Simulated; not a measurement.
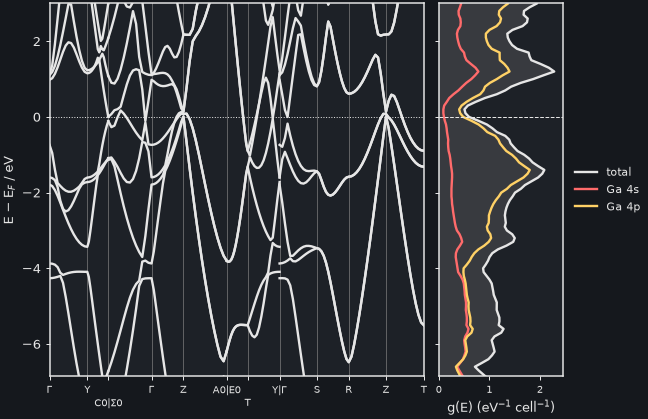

Band structure and density of states. Energies are counted from the Fermi level. The partial curves are projected on Löwdin-orthogonalised atomic shells.

The material is Ga, space group Cmce, 4 atoms in the cell, alpha type; a = 4.35 Å, b = 4.35 Å, c = 4.44 Å, α = 90.00°, β = 90.00°, γ = 119.01°.

Computed with an electronic-structure code: DFT LDA, scalar-relativistic, plane waves, PAW, no spin polarisation, 12×12×10 k mesh, Gaussian smearing of 0.05 eV.

> Does this material conduct, going by its bands?

A metal: bands cross the Fermi level along this path.

> What carries the states at the Fermi level?

By projected weight, the states within 0.3 eV of the Fermi level are Ga 4p (85 %) and Ga 4s (15 %).

> What is the density of states at the Fermi level?

The density of states at the Fermi level is about 0.67 per eV and cell (mean within 0.25 eV), or 0.17 per atom.

The LDA single point behind this (4 atoms in its input) needed 47 s (wall time) on 4 threads (processor not recorded). The program was a development build.
